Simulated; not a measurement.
## Single-point calculation, with input and output: Ir

The run: single-point calculation of Ir (slab, 5 atoms in the cell). Method and program: DFT, PBEsol, all-electron LAPW, Dirac equation with spin-orbit coupling.

The run did not end well. It belongs to a series of runs on one base structure; here: spin-orbit coupling on, LAPW. Figures and captions count atoms from 1; the log counts them from 0 in places.

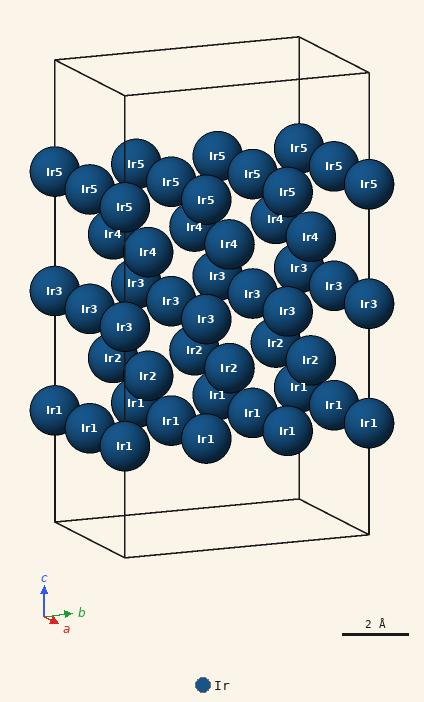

*The input geometry (spheres-only view of the 2 × 3 repeat of the cell, with the vacuum cut short, seen slightly off an axis; atoms are numbered from 1 in the order of the input).*

## What the run reported

```csv
quantity,value
outcome,stopped at the time limit
hardware,"2 threads of Arm Neoverse V2, 24 GiB of memory available, shared host"
wall time,15 min (CPU time 30 min)
peak memory,3.5 GiB
```

## What went wrong

The run was cut off by its time limit, so the output is incomplete.

## The input
```yaml
crystal:
  lattice:
    - [2.7088887785, 0.0, 0.0]
    - [0.0, 2.7088887785, 0.0]
    - [0.0, 0.0, 23.6619]
  atoms:
    - { symbol: Ir, position: [0.0, 0.0, 0.3417782078] }
    - { symbol: Ir, position: [0.5, 0.5, 0.4180576804] }
    - { symbol: Ir, position: [0.0, 0.0, 0.4999999998] }
    - { symbol: Ir, position: [0.5, 0.5, 0.5819423198] }
    - { symbol: Ir, position: [0.0, 0.0, 0.6582217921] }
kpoints:
  mp_grid: { grid: [13, 13, 1] }
scf:
  occupations: { method: fermi_dirac, width: 0.05 }
hamiltonian:
  xc: pbesol
  pseudopotentials: { kind: all_electron, lapw: { basis_error: 0.001 } }
output:
  forces: true
  stress: true
  eigenvalues: true
efield:
  axis: 3
  amplitude: 0
  dipole_correction: true
magnetization:
  noncollinear: true
  spin_orbit: true
```

Run as:
```bash
dft run input.yaml --threads 2 --pin off --max-ram 4096MiB --backend cpu --events-out ev --progress --plain --runs-dir out
```

## What the program printed
```
LAPW: plane waves up to 8.952 Å⁻¹, error target 1.0e-3 eV per atom; Dirac's equation on spinors; Ir in spheres of 1.316 Å, 41 of its electrons in bands (how accurate: hamiltonian.pseudopotentials.lapw.basis_error, Limitations)
Engine: dft, aarch64-unknown-linux-gnu
Pseudopotentials: kind: all_electron
Pseudopotential: Ir, LAPW, valence charge 41, lapw/all_electron/dirac/gaussian/Ir, Dirac's equation, gaussian nucleus
Functional definition: PBEsol
  exchange = pbesol_x
  correlation = pbesol_c
non-collinear run that drives no moment, with spin-orbit: no starting moment large enough to seed its density (crystal.atoms[].spin), no starting occupations that ask for one, no magnetisation constraint and no magnetic field, so the semilocal B_xc is pinned to zero
Crystal: 5 atoms, lattice volume = 173.633 Å³
Basis set: ecut = 305.3320986563632 eV, 2111 PW (Γ), exchange–correlation at level 2
Bands: 246, of which v1, the nominal top of the filled ones, is band 205 counted from 1 (204 counted from 0)
Symmetry: 8 space group operations + 8 with time reversal
k-points: 28 of 169
Non-local potential: Ir, projectors of the file, none
Initial density: superposition of atomic densities (neutral atoms: chi_scale 0, normalization atom)
Initial wavefunctions: plane waves of lowest kinetic energy (no species holds an atomic orbital)
Functional: x = pbesol(κ = 0.804, μ = 0.12345679012345678), c = pbesol(β = 0.046)
iter 1 solved again at ethr=6.04e-4 eV; its pass at ethr=1.00e-1 eV (dr2=1.24e0 eV) is discarded
SCF iter   1: F=—  HF=-2428599.501022 eV  |F-HF|=—  |Δ(HF+E_count)|=         —  Δρ=1.87e-2  dr2=1.24e0  dr2_m=0.00e0 (ungated)  ethr=6.04e-4  |M|=0.00e0 ∫|m|=0.00e0 μB  β_m=1.00  p=0.000 e·Å  D=1.91e-13 V/Å  ΔV_dip=-0.00 eV  dr2_dipole=3.08e-16  V_vac-E_F(+/−)=6.60/6.60 eV  ⟨swp⟩=2.5  Hψ=43440  notcnv=0
efield: sawtooth ramp at fractional position 0.9500 (placed from the atoms, in the widest stretch of the axis that holds none; the zero of the levels goes with the place), width 0.1000; the density the first Hamiltonian is built on has a dipole p = 0.000 e·Å; the dipole correction subtracts the counter field D = 5.06e-13 V/Å, which shifts the + side's vacuum level by -0.00 eV against the − side's; the planar-averaged density in the ramp window peaks in size at 5.5e-7 e/Å³
preconditioner: auto → LDOS  [metal: Δε(μ)=0.033 eV  Ē_g=11.449 eV  σ=0.050 eV  W_gap=0.16  n_scr=64 (ndim 8)  ℏωp=18.9 eV  f_vac=0.563  D(μ)=4.86/eV (n_scr^D=16)  β→1.0]
spin=Noncollinear: LDOS preconditioning applied to the charge; magnetization (m_x, m_y, m_z) channels mix plain (no charge-response kernel on spin).
SCF iter   2: F=—  HF=-2428599.568896 eV  |F-HF|=—  |Δ(HF+E_count)|=   6.79e-2  Δρ=1.67e-2  dr2=1.38e0  dr2_m=0.00e0 (ungated)  ethr=6.04e-4  |M|=0.00e0 ∫|m|=0.00e0 μB  β_m=0.72  p=0.000 e·Å  D=2.77e-8 V/Å  ΔV_dip=-0.00 eV  dr2_dipole=4.83e-16  V_vac-E_F(+/−)=5.58/5.58 eV  ⟨swp⟩=3.0  Hψ=23126  notcnv=0
iter 3 solved again at ethr=8.88e-6 eV; its pass at ethr=6.04e-4 eV (dr2=1.82e-2 eV) is discarded
SCF iter   3: F=—  HF=-2428598.882934 eV  |F-HF|=—  |Δ(HF+E_count)|=   6.86e-1  Δρ=2.32e-3  dr2=1.82e-2  dr2_m=0.00e0 (ungated)  ethr=8.88e-6  |M|=0.00e0 ∫|m|=0.00e0 μB  β_m=0.72  p=0.000 e·Å  D=5.96e-7 V/Å  ΔV_dip=-0.00 eV  dr2_dipole=2.63e-14  V_vac-E_F(+/−)=5.88/5.88 eV  ⟨swp⟩=2.0  Hψ=35504  notcnv=0
SCF iter   4: F=—  HF=-2428598.878436 eV  |F-HF|=—  |Δ(HF+E_count)|=         —  Δρ=8.15e-4  dr2=1.53e-3  dr2_m=0.00e0 (ungated)  ethr=8.88e-6  |M|=0.00e0 ∫|m|=0.00e0 μB  β_m=0.70  p=0.000 e·Å  D=1.51e-7 V/Å  ΔV_dip=-0.00 eV  dr2_dipole=5.45e-12  V_vac-E_F(+/−)=5.76/5.76 eV  ⟨swp⟩=2.9  Hψ=20454  notcnv=0
the basis was enlarged: its passes take 7.4 MiB over the memory plan, 2 of 2 planned eigensolver slots
SCF iter   5: F=—  HF=-2428598.877999 eV  |F-HF|=—  |Δ(HF+E_count)|=   4.38e-4  Δρ=2.61e-4  dr2=1.37e-4  dr2_m=0.00e0 (ungated)  ethr=7.46e-7  |M|=0.00e0 ∫|m|=0.00e0 μB  β_m=0.70  p=0.000 e·Å  D=1.40e-7 V/Å  ΔV_dip=-0.00 eV  dr2_dipole=1.65e-12  V_vac-E_F(+/−)=5.69/5.69 eV  ⟨swp⟩=3.0  Hψ=20922  notcnv=0
```

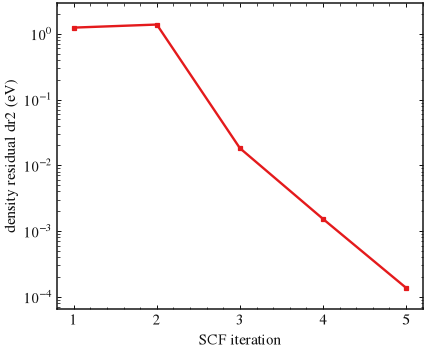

*Convergence of the self-consistent field: density residual dr2 against the SCF iteration.*

The run ended after 5 iterations.
